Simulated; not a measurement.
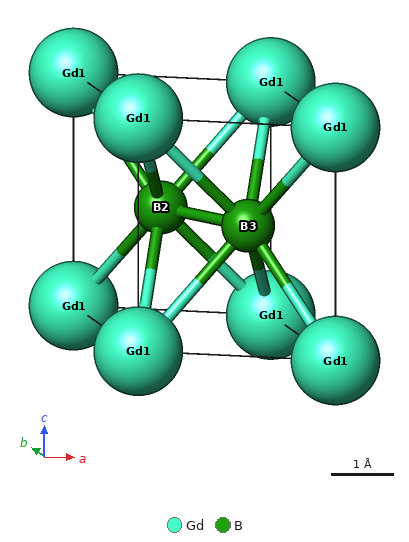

Fig. 1: The input geometry (ball-and-stick view of the cell of the calculation, seen slightly off an axis; atoms are numbered from 1 in the order of the input). An atom can appear more than once, as a periodic image. Near neighbours in the periodic cell (some may lie outside the picture): Gd has 12 B at 2.71 Å; B has 3 B at 1.89 Å and 6 Gd at 2.71 Å.

# Single-point calculation, with input and output: GdB2

GdB2 (P6/mmm, 3 atoms in the cell), set up with DFT, PBEsol, plane waves, PAW.

The structure was built on a prototype by a generator; it need not be a known phase.

### Input file
```yaml
crystal:
  lattice:
    - [3.2680212046, 0.0, 0.0]
    - [-1.6340106023, 2.8301893833, 0.0]
    - [0.0, 0.0, 3.8998508257]
  atoms:
    - { symbol: Gd, position: [0.0, 0.0, 0.0], spin: 7.67 }
    - { symbol: B, position: [0.3333333333, 0.6666666667, 0.5] }
    - { symbol: B, position: [0.6666666667, 0.3333333333, 0.5] }
basis:
  ecutwfc: 420
  ENCUT: 400
kpoints:
  mp_grid: { grid: [12, 12, 8] }
hamiltonian:
  xc: pbesol
scf:
  occupations: { method: gaussian, width: 0.05 }
  lower_state_search: "off"
  max_iter: 50
output:
  forces: true
  eigenvalues: true
  stress: true
magnetization:
  spin_polarized: true
```

Command:
```bash
dft run input.yaml --threads 8 --pin off --max-ram 14336MiB --backend cpu --events-out ev --progress --plain --runs-dir out
```

### Output
```
Error: YAML parse error: error: line 12 column 3: unknown field `ENCUT`, expected one of ecutwfc, ecutrho_ratio, smooth_cutoff_half_width, xc_grid, low_memory, fft_grid_basis, precision, gaussian, splines
  --> <input>:12:3
   |
10 | basis:
11 |   ecutwfc: 420
12 |   ENCUT: 400
   |   ^ unknown field `ENCUT`, expected one of ecutwfc, ecutrho_ratio, smooth_cutoff_half_width, xc_grid, low_memory, fft_grid_basis, precision, gaussian, splines
13 | kpoints:
14 |   mp_grid: { grid: [12, 12, 8] }
   |
```

### What the run reported

- outcome: refused by the program
- space group (tolerance 0.01 Å): P6/mmm (191)
- hardware: 8 threads of Arm Neoverse V2, 24 GiB of memory available, shared host

### Diagnosis

A setting was made wrong on purpose: a keyword of another program (`basis.ENCUT`). The program refused the input: “YAML parse error: error: line 12 column 3: unknown field `ENCUT`, expected one of ecutwfc, ecutrho_ratio, smooth_cutoff_half_width, xc_grid, low_memory, fft_grid_basis, precision, gaussian, splines --> <input>:12:3 | 10 | basis: 11 | ecutwfc: 420 12 | ENCUT: 400 | ^ unknown field `ENCUT`, expected one of ecutwfc, …”

Time and hardware: the run behind this (3 atoms in its input) lasted 0.02 s of wall time on 8 threads of Arm Neoverse V2. The machine was shared, and the program was a development build.
